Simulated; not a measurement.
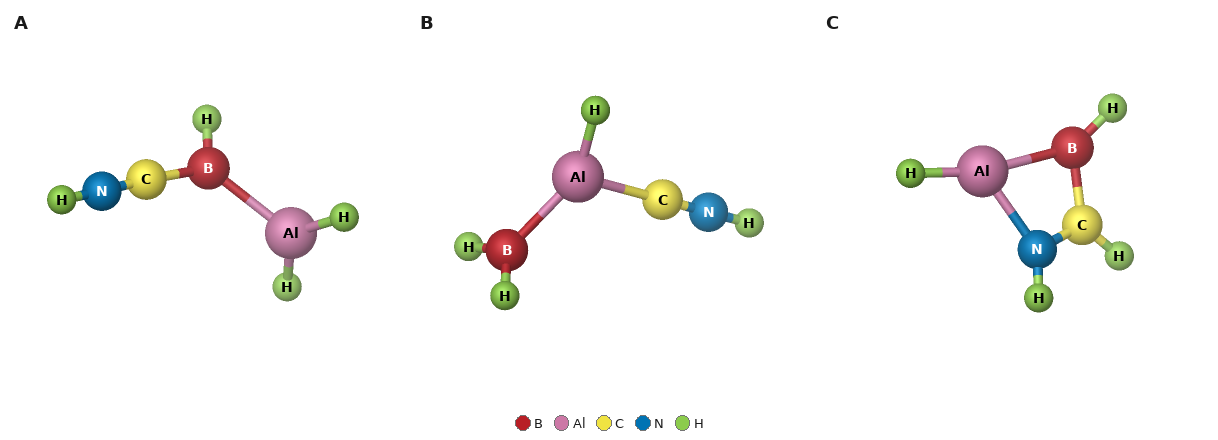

3 stationary structures of one formula. State: charge +1, singlet. Geometries: PBE0-D4/def2-TZVP. Electronic energies: RHF-CCSD(T) (frozen core)/def2-TZVPP, without zero-point energy. No frequency run is at hand to confirm each as a minimum. Each is one conformer, not always the lowest.

### Which structure is the most stable?

C is lowest (C1); B lies 0.878 eV above it (Cs), A lies 1.444 eV above it (Cs).

Run times: 3 timed runs behind this (CCSD(T)/def2-TZVPP; inputs of 8 atoms) took 29 to 30 s of wall time each, on 2 threads of Arm Neoverse V2. The hosts were shared, so the times are rough. The program was a development build.
